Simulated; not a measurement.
**CH5AlClNO: geometry relaxation (part 2 of 2)**

Continued. System: CH5AlClNO. Method: RKS PBE-D4/def2-SVP. The input holds or restrains some coordinates. It belongs to a series of runs on one base structure; here: pulled along the bonds that form and break, towards end B.

Geometry of the input (Å):
```
Al -0.8241  -0.7299  -0.6560
Cl 0.8424  -0.5079  -2.6418
N  0.2902  0.4095  0.0582
C  0.8233  1.0083  1.2541
H  1.0079  0.2284  -1.0523
O  -2.1433  -1.6867  -0.7650
H  1.1846  2.0140  1.0194
H  0.0463  1.1016  2.0151
H  1.6510  0.4321  1.6798
H  -2.8782  -2.2693  -0.9116
```

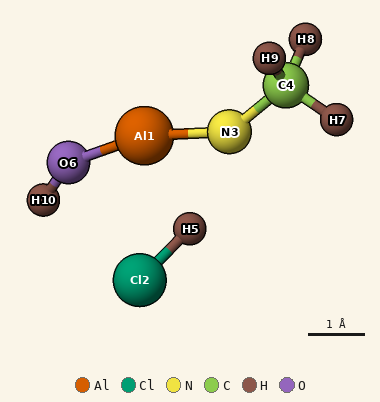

**Figure 1.** The geometry at step 13 of the log (ball-and-stick view, seen at a tilt; atoms are numbered from 1 in the order of the input).

### Trajectory as extended XYZ, continued
```
10
Properties=species:S:1:pos:R:3:forces:R:3 step=3 energy=-23751.18201
Al   -0.9732   -0.7179   -0.4078    3.0485   2.3402   0.9411
Cl    1.0651   -0.4240   -2.7627   -0.2932   0.2787   1.2957
N     0.1431    0.4200    0.2309   -0.6877  -2.0603  -3.7664
C     0.8169    1.0161    1.2784   -0.2846   0.2692   0.9052
H     1.1315    0.1337   -1.4097   -0.7630  -0.2794  -0.1795
O    -2.1820   -1.7035   -0.7464   -0.8915  -0.6925  -0.3934
H     1.1880    2.0231    1.0194    0.2008   0.3700  -0.0167
H     0.0455    1.1117    2.0415    0.1269   0.5845   1.3376
H     1.6588    0.4279    1.6844    0.3574  -0.1351   0.1950
H    -2.8937   -2.2870   -0.9280   -0.8137  -0.6753  -0.3185
10
Properties=species:S:1:pos:R:3:forces:R:3 step=4 energy=-23751.13909
Al   -1.0328   -0.7093   -0.2642    1.2517   0.9059   0.5582
Cl    1.1744   -0.3924   -2.8342   -0.1090  -0.0676   0.0968
N     0.0654    0.4144    0.2885   -0.2115  -1.0839  -2.3798
C     0.8028    1.0209    1.2979   -0.1597   0.2928   0.8108
H     1.1915    0.0912   -1.5922   -0.3487   0.0722   0.3712
O    -2.2028   -1.7163   -0.7500   -0.3736  -0.3138  -0.3527
H     1.1917    2.0270    1.0191    0.0472   0.0897  -0.0405
H     0.0606    1.1392    2.0954    0.3716   0.5947   1.1499
H     1.6633    0.4291    1.6873    0.0901  -0.0306   0.0343
H    -2.9140   -2.3035   -0.9477   -0.5581  -0.4593  -0.2482
10
Properties=species:S:1:pos:R:3:forces:R:3 step=5 energy=-23751.28573
Al   -1.0567   -0.7292   -0.2093   -0.0895  -0.2494   0.0376
Cl    1.2136   -0.4270   -2.8888   -0.1167  -0.0062   0.1780
N     0.0343    0.3917    0.3200    0.4372   0.0348  -0.6696
C     0.7840    1.0337    1.3376   -0.1350   0.1506   0.3395
H     1.1680    0.1005   -1.6730   -0.2293   0.0242   0.2760
O    -2.2207   -1.7450   -0.7918    0.0977   0.0914  -0.0857
H     1.2040    2.0150    0.9982   -0.1104  -0.0412  -0.0120
H     0.1435    1.2451    2.2322    0.3127   0.1139   0.0276
H     1.6664    0.4475    1.6965   -0.0579  -0.0361   0.0070
H    -2.9362   -2.3323   -1.0217   -0.1086  -0.0818  -0.0983
10
Properties=species:S:1:pos:R:3:forces:R:3 step=6 energy=-23751.29241
Al   -1.0330   -0.7336   -0.1886   -0.0435  -0.1823   0.0976
Cl    1.2013   -0.5328   -2.9130   -0.2544   0.1859   0.5068
N     0.0527    0.3946    0.3592    0.1164  -0.0206  -0.5215
C     0.7915    1.0515    1.3829    0.0888   0.0815   0.0338
H     0.9860    0.0851   -1.7413    0.0342  -0.1026   0.0458
O    -2.1784   -1.7355   -0.8381    0.0409   0.0518  -0.0522
H     1.2025    2.0264    1.0198   -0.0334  -0.0291   0.0016
H     0.1903    1.2941    2.2943    0.0265  -0.0236  -0.0631
H     1.6751    0.4666    1.7389   -0.0157  -0.0009  -0.0049
H    -2.8877   -2.3163   -1.1141    0.0402   0.0399  -0.0439
10
Properties=species:S:1:pos:R:3:forces:R:3 step=7 energy=-23751.33443
Al   -1.0844   -0.7727   -0.0466    0.0372  -0.1071  -0.1981
Cl    1.0218   -0.5486   -2.8558   -0.0515   0.0976   0.2934
N     0.0402    0.3801    0.3846    0.2723   0.0888  -0.4299
C     0.8088    1.0682    1.3672   -0.0992  -0.1657   0.1559
H     1.0474    0.0490   -1.6688   -0.1988  -0.0573   0.1495
O    -2.1456   -1.7374   -0.8742   -0.2328  -0.1607  -0.0460
H     1.1958    2.0388    0.9776    0.0000   0.0170  -0.1030
H     0.2356    1.3219    2.2868   -0.0357   0.0714   0.0874
H     1.6972    0.4905    1.7170    0.0802   0.0137  -0.0240
H    -2.8167   -2.2897   -1.2879    0.2283   0.2022   0.1150
10
Properties=species:S:1:pos:R:3:forces:R:3 step=8 energy=-23751.33990
Al   -1.0657   -0.7785   -0.0811    0.0150  -0.1199  -0.1152
Cl    1.0945   -0.5514   -2.8578   -0.1108   0.1252   0.3570
N     0.0363    0.3844    0.3788    0.1958   0.0491  -0.3810
C     0.8014    1.0622    1.3729    0.0214  -0.0432   0.0225
H     1.0259    0.0629   -1.6767   -0.1367  -0.0743   0.1247
O    -2.1632   -1.7379   -0.8670   -0.0754  -0.0392   0.0108
H     1.1721    2.0399    0.9795   -0.0007  -0.0026  -0.0190
H     0.2406    1.3082    2.3063   -0.0285  -0.0188  -0.0229
H     1.7089    0.4959    1.6964    0.0046   0.0197  -0.0040
H    -2.8507   -2.2856   -1.2516    0.1153   0.1041   0.0271
10
Properties=species:S:1:pos:R:3:forces:R:3 step=9 energy=-23751.35417
Al   -1.0365   -0.8301   -0.0437    0.0339  -0.0412  -0.1708
Cl    1.1024   -0.5709   -2.8331   -0.0845   0.0482   0.2020
N     0.0051    0.4175    0.3647    0.1959   0.0147  -0.3163
C     0.7945    1.0661    1.3631   -0.0053  -0.0791  -0.0147
H     1.0297    0.0637   -1.6711   -0.1684  -0.0007   0.2491
O    -2.1493   -1.7813   -0.8213    0.1049   0.0098   0.1624
H     1.1479    2.0543    0.9817   -0.0038   0.0140  -0.0089
H     0.2509    1.2817    2.3132   -0.0140   0.0098  -0.0012
H     1.7149    0.5014    1.6491    0.0101   0.0153  -0.0012
H    -2.8594   -2.2023   -1.3027   -0.0688   0.0092  -0.1002
10
Properties=species:S:1:pos:R:3:forces:R:3 step=10 energy=-23751.35878
Al   -1.0338   -0.8395   -0.0358    0.1186   0.0480  -0.1360
Cl    1.0967   -0.5759   -2.8316   -0.0828   0.0536   0.2084
N    -0.0003    0.4215    0.3628    0.1658  -0.0345  -0.3215
C     0.7923    1.0659    1.3613   -0.0031  -0.0442  -0.0012
H     1.0259    0.0637   -1.6719   -0.1712  -0.0064   0.2404
O    -2.1380   -1.8064   -0.8050    0.3008   0.0599   0.3178
H     1.1456    2.0549    0.9803   -0.0076   0.0030  -0.0031
H     0.2509    1.2813    2.3134   -0.0060   0.0058  -0.0135
H     1.7135    0.5009    1.6442    0.0085   0.0118  -0.0023
H    -2.8527   -2.1663   -1.3178   -0.3230  -0.0969  -0.2889
10
Properties=species:S:1:pos:R:3:forces:R:3 step=11 energy=-23751.36962
Al   -1.0249   -0.8402   -0.0441    0.0760   0.0081  -0.1347
Cl    1.1137   -0.5712   -2.8332   -0.0931   0.0287   0.1753
N    -0.0100    0.4334    0.3554    0.2046  -0.0249  -0.3253
C     0.7894    1.0645    1.3570   -0.0084  -0.0077   0.0018
H     1.0221    0.0651   -1.6744   -0.1668   0.0233   0.2778
O    -2.1426   -1.8335   -0.7645    0.1961  -0.0318   0.2614
H     1.1482    2.0549    0.9847   -0.0047  -0.0009  -0.0059
H     0.2468    1.2749    2.3090    0.0021   0.0108   0.0050
H     1.7069    0.4925    1.6364    0.0124   0.0082  -0.0050
H    -2.8494   -2.1404   -1.3262   -0.2182  -0.0138  -0.2503
10
Properties=species:S:1:pos:R:3:forces:R:3 step=12 energy=-23751.37888
Al   -1.0211   -0.8654   -0.0140    0.1864   0.1572  -0.1229
Cl    1.0950   -0.5824   -2.8206   -0.0790   0.0195   0.1541
N    -0.0245    0.4388    0.3606    0.1862  -0.1014  -0.2706
C     0.7892    1.0665    1.3552   -0.0143   0.0125  -0.0260
H     1.0134    0.0569   -1.6639   -0.1798   0.0305   0.2862
O    -2.1376   -1.8542   -0.7460   -0.4437  -0.3382  -0.2392
H     1.1366    2.0584    0.9757   -0.0026  -0.0006   0.0013
H     0.2615    1.2777    2.3162    0.0065  -0.0097  -0.0150
H     1.7163    0.5009    1.6175   -0.0175   0.0076  -0.0075
H    -2.8286   -2.0972   -1.3809    0.3579   0.2226   0.2398
10
Properties=species:S:1:pos:R:3:forces:R:3 step=13 energy=-23751.39646
Al   -1.0100   -0.8761   -0.0119   -0.2441  -0.2271  -0.3729
Cl    1.1028   -0.5844   -2.8181   -0.0930   0.0432   0.2094
N    -0.0315    0.4348    0.3643    0.2495  -0.0164  -0.2759
C     0.7874    1.0691    1.3490   -0.0097  -0.0028   0.0324
H     1.0095    0.0536   -1.6586   -0.1731   0.0057   0.2350
O    -2.1552   -1.8917   -0.7138    0.2041   0.0328   0.2688
H     1.1232    2.0665    0.9730   -0.0049  -0.0192  -0.0076
H     0.2659    1.2675    2.3161    0.0089   0.0095  -0.0157
H     1.7186    0.5063    1.6029   -0.0040   0.0294  -0.0205
H    -2.8106   -2.0454   -1.4029    0.0663   0.1449  -0.0530
10
Properties=species:S:1:pos:R:3:forces:R:3 step=14 energy=-23751.36217 accepted=F
Al   -0.9947   -0.9200    0.0015   -0.3989  -0.4082  -0.3404
Cl    1.1032   -0.5894   -2.8093   -0.1248   0.0783   0.2984
N    -0.0530    0.4114    0.3803    0.2905   0.0066  -0.2820
C     0.7794    1.0685    1.3372    0.0203   0.0498   0.0202
H     0.9922    0.0453   -1.6441   -0.1647  -0.0420   0.1572
O    -2.1909   -1.9879   -0.6170   -0.8583   0.4458  -1.7106
H     1.0886    2.0708    0.9500   -0.0269  -0.0261  -0.0044
H     0.2765    1.2592    2.3160    0.0255   0.0037  -0.0219
H     1.7299    0.5276    1.5670   -0.0287   0.0168  -0.0105
H    -2.7311   -1.8853   -1.4817    1.2660  -0.1248   1.8940
10
Properties=species:S:1:pos:R:3:forces:R:3 step=15 energy=-23751.41777
Al   -1.0140   -0.8942    0.0017   -0.0358  -0.0461  -0.2336
Cl    1.0833   -0.5921   -2.8149   -0.0998   0.0330   0.1905
N    -0.0331    0.4146    0.3792    0.1922  -0.0613  -0.3009
C     0.7864    1.0695    1.3492   -0.0021  -0.0025  -0.0221
H     0.9900    0.0458   -1.6561   -0.1649   0.0104   0.2596
O    -2.1619   -1.9215   -0.6833   -0.1642  -0.0937  -0.1188
H     1.1112    2.0641    0.9570   -0.0099  -0.0059  -0.0033
H     0.2719    1.2757    2.3175   -0.0013   0.0042   0.0013
H     1.7252    0.5187    1.5981    0.0068   0.0137   0.0024
H    -2.7588   -1.9804   -1.4486    0.2790   0.1481   0.2248
10
Properties=species:S:1:pos:R:3:forces:R:3 step=16 energy=-23751.42832
Al   -1.0207   -0.9098    0.0086    0.0856   0.0230  -0.1129
Cl    1.0655   -0.5918   -2.8146   -0.1053   0.0368   0.2095
N    -0.0377    0.3940    0.3877    0.2221  -0.0720  -0.3127
C     0.7844    1.0669    1.3421   -0.0330   0.0397   0.0207
H     0.9886    0.0357   -1.6479   -0.1742  -0.0030   0.2422
O    -2.1778   -1.9585   -0.6459   -0.5007  -0.0299  -0.7225
H     1.0938    2.0641    0.9440   -0.0070  -0.0138  -0.0230
H     0.2753    1.2750    2.3128   -0.0095   0.0014   0.0079
H     1.7315    0.5316    1.5933    0.0036  -0.0115  -0.0293
H    -2.7028   -1.9073   -1.4803    0.5184   0.0293   0.7201
10
Properties=species:S:1:pos:R:3:forces:R:3 step=17 energy=-23751.44663
Al   -1.0224   -0.9428    0.0441    0.0063  -0.0717  -0.1436
Cl    0.9942   -0.5954   -2.8270   -0.0940   0.0353   0.2239
N    -0.0089    0.3287    0.4186    0.2613   0.0740  -0.2986
C     0.7825    1.0695    1.3451    0.0189  -0.0563   0.0674
H     0.9780   -0.0032   -1.6398   -0.1734  -0.0097   0.2294
O    -2.1802   -1.9699   -0.6605    0.0019  -0.0017  -0.0072
H     1.0629    2.0597    0.9109   -0.0218  -0.0034  -0.0272
H     0.2648    1.2940    2.3090    0.0201  -0.0006  -0.0311
H     1.7469    0.5701    1.6120   -0.0373   0.0264  -0.0089
H    -2.6178   -1.8106   -1.5126    0.0179   0.0076  -0.0042
10
Properties=species:S:1:pos:R:3:forces:R:3 step=18 energy=-23751.43082 accepted=F
Al   -1.0058   -0.9231    0.0555    0.0108  -0.0565  -0.0884
Cl    0.9168   -0.6317   -2.8877   -0.1520   0.0310   0.3275
N     0.0148    0.3385    0.4529    0.0717  -0.1555  -0.3148
C     0.7938    1.0830    1.3854    0.0403   0.0823  -0.1425
H     0.8476   -0.1245   -1.6590   -0.0005   0.1012   0.1768
O    -2.1427   -1.9437   -0.6949   -0.0432   0.0440  -0.0981
H     1.0535    2.0697    0.9290    0.0538   0.0080   0.0727
H     0.2704    1.3171    2.3428   -0.0163  -0.0367  -0.0229
H     1.7639    0.6003    1.6580   -0.0296   0.0025  -0.0135
H    -2.5121   -1.7856   -1.5821    0.0650  -0.0205   0.1032
10
Properties=species:S:1:pos:R:3:forces:R:3 step=19 energy=-23751.44874
Al   -1.0365   -0.9354    0.0658    0.0652  -0.0129  -0.1290
Cl    0.9269   -0.5888   -2.8410   -0.0821   0.0443   0.2909
N    -0.0009    0.3229    0.4359    0.1970  -0.0654  -0.3208
C     0.7902    1.0710    1.3551   -0.0371   0.0352  -0.0168
H     0.9632   -0.0493   -1.6263   -0.1767   0.0005   0.1670
O    -2.1838   -1.9544   -0.6688   -0.0611   0.0197  -0.1209
H     1.0587    2.0554    0.8994    0.0235   0.0007   0.0271
H     0.2719    1.3101    2.3139    0.0095  -0.0024  -0.0020
H     1.7562    0.5813    1.6278   -0.0061  -0.0038  -0.0113
H    -2.5458   -1.8128   -1.5620    0.0679  -0.0159   0.1159
10
Properties=species:S:1:pos:R:3:forces:R:3 step=20 energy=-23751.44683 accepted=F
Al   -1.0484   -0.9226    0.0824    0.1228   0.0311  -0.1294
Cl    0.9048   -0.6382   -2.8381   -0.1146   0.1282   0.3825
N     0.0052    0.3244    0.4490    0.1013  -0.0998  -0.3620
C     0.7976    1.0721    1.3665   -0.0250   0.0451  -0.0328
H     0.8920   -0.0202   -1.6558   -0.1136  -0.0848   0.1001
O    -2.1870   -1.9344   -0.6749   -0.1279   0.0300  -0.3036
H     1.0755    2.0526    0.9079    0.0146  -0.0003   0.0226
H     0.2795    1.3200    2.3224   -0.0065  -0.0003   0.0102
H     1.7587    0.5775    1.6440    0.0205  -0.0201  -0.0031
H    -2.4778   -1.8311   -1.6033    0.1283  -0.0290   0.3155
10
Properties=species:S:1:pos:R:3:forces:R:3 step=21 energy=-23751.45022
Al   -1.0448   -0.9302    0.0751    0.0817   0.0027  -0.1305
Cl    0.9082   -0.5996   -2.8403   -0.0857   0.0436   0.2749
N     0.0020    0.3210    0.4399    0.1737  -0.0591  -0.3266
C     0.7921    1.0717    1.3575   -0.0197   0.0135  -0.0047
H     0.9470   -0.0464   -1.6327   -0.1669  -0.0008   0.1850
O    -2.1904   -1.9445   -0.6690   -0.0386   0.0111  -0.0690
H     1.0644    2.0550    0.9020    0.0124   0.0021   0.0126
H     0.2741    1.3133    2.3157    0.0054  -0.0009  -0.0008
H     1.7570    0.5805    1.6317   -0.0042  -0.0017  -0.0057
H    -2.5095   -1.8206   -1.5799    0.0417  -0.0103   0.0648
10
Properties=species:S:1:pos:R:3:forces:R:3 step=22 energy=-23751.45151
Al   -1.0545   -0.9220    0.0843    0.0998   0.0214  -0.1298
Cl    0.8876   -0.6100   -2.8404   -0.0911   0.0323   0.2404
N     0.0049    0.3212    0.4428    0.1452  -0.0551  -0.3316
C     0.7944    1.0726    1.3604    0.0033  -0.0084   0.0075
H     0.9287   -0.0447   -1.6404   -0.1544   0.0097   0.2209
O    -2.2000   -1.9306   -0.6679   -0.0479   0.0088  -0.1031
H     1.0724    2.0550    0.9068   -0.0003   0.0033  -0.0035
H     0.2764    1.3160    2.3179    0.0008   0.0003   0.0003
H     1.7572    0.5779    1.6360   -0.0019   0.0009   0.0015
H    -2.4671   -1.8353   -1.5995    0.0465  -0.0134   0.0974
```

### Key numbers

```json
{"quantity": "outcome", "value": "converged under the restraints of the input"}
{"quantity": "total energy", "value": "−23751.4515 eV"}
{"quantity": "mean-field energy", "value": "−23751.2512 eV"}
{"quantity": "largest force (length of the vector) at the end, held atoms and coordinates included", "value": "0.366 eV/Å"}
{"quantity": "hardware", "value": "2 threads of AMD EPYC (Zen 3), 24 GiB of memory available, shared host"}
{"quantity": "wall time", "value": "38 s (CPU time 72 s)"}
{"quantity": "peak memory", "value": "0.2 GiB"}
```
